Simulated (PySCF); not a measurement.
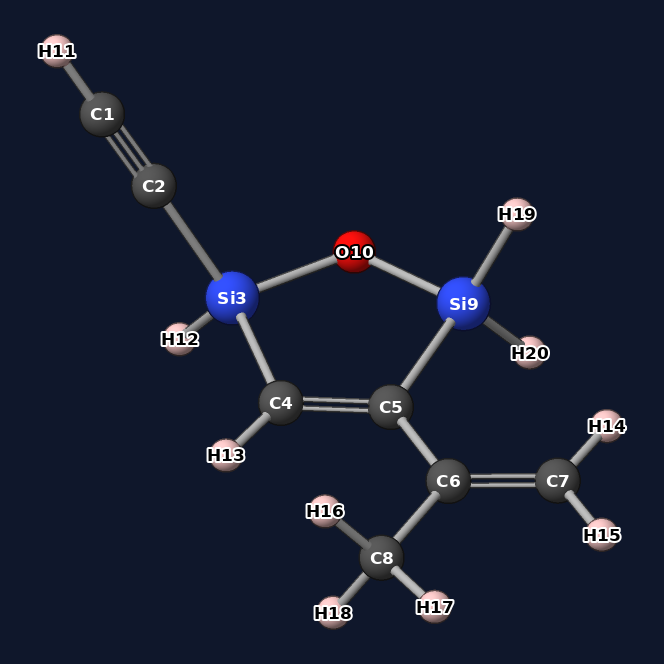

The questions are on isotropic NMR shieldings of the Si atoms. Computed geometry: GFN2-xTB optimisation. No frequency run is at hand to confirm it as a minimum. Method: GIAO PBE0/pcSseg-1 NMR shielding, non-relativistic, gas phase (PySCF 2.14.0).

Give the isotropic NMR shieldings of the Si atoms atom by atom.

```tsv
atom	σ (ppm)
Si3	372.2
Si9	363.7
```

The geometry is semi-empirical. Around Si such bond lengths and angles can be off by a tenth of an ångström or more and by several degrees, and values that hang on the shape move with them.

The PBE0/pcSseg-1 NMR shielding run behind this (20 atoms in its input) needed 92 s (wall time) on one thread of Arm Neoverse N1, with a peak memory of 0.99 GiB. The host was shared with other jobs.
